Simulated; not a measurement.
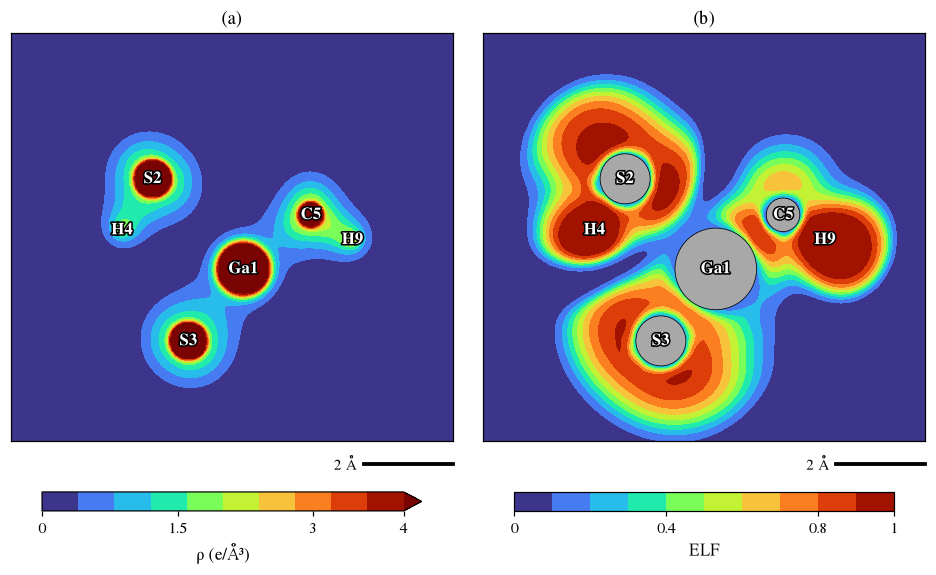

The picture shows: CH$_{3}$GaS···H$_{2}$S. (a) total electron density; (b) ELF on the plane of atoms S3, Ga1 and C5. Grey discs cover the atomic cores in the ELF map.

The product side of a reaction path; geometry: PBE0-D4/def2-TZVP.

All numbers below come from an electronic-structure code, RKS PBE0-D4/def2-TZVPP.

```xyz
9

Ga    0.7007   -0.7096   -0.1419
S    -0.8369    1.2621   -1.5554
S     1.3896   -1.7229   -1.7658
H    -0.2456    0.5541   -2.5379
C     0.2920   -0.0630    1.6407
H    -1.9337    0.4869   -1.5800
H     0.6118    0.9756    1.7361
H    -0.7837   -0.1149    1.8160
H     0.8058   -0.6683    2.3883
```

> Describe what can be read from this map.

The section cuts through Ga, S, H and C sites. Ga1···S2 (2.87 Å): the density falls to about 0.18 e/Å³ on the way; the ELF peaks at about 0.90 in the valence shell of S, 0.9 Å from its nucleus, and is about 0.40 at the midpoint. C–Ga (1.94 Å): the density is about 0.83 e/Å³ at the midpoint; the ELF peaks at about 0.90 in the valence shell of C, 0.7 Å from its nucleus, and is about 0.55 at the midpoint. Ga–S (2.03 Å): ρ is about 0.88 e/Å³ halfway; the ELF peaks at about 0.75 in the valence shell of S, 0.9 Å from its nucleus, and is about 0.60 at the midpoint. C–H (1.09 Å): the density is about 2 e/Å³ at the midpoint; the ELF climbs to about 1 towards the hydrogen, as it does in any bond to H; an ordinary covalent bond to hydrogen. S–H (1.35 Å): ρ at the midpoint is about 1.5 e/Å³; the ELF climbs to about 1 towards the hydrogen. The ELF also peaks beside S3 and S2, away from the bonds: lone-pair regions.

The PBE0-D4/def2-TZVPP run behind this (9 atoms in its input) needed 6 s on 4 threads of Intel Xeon at 2.5 GHz. Command: `dft run in.yaml --threads 4 --pin off --events-out ev --progress --plain --max-ram 9574MiB`. The host was shared, so the time is rough. The program was a development build.
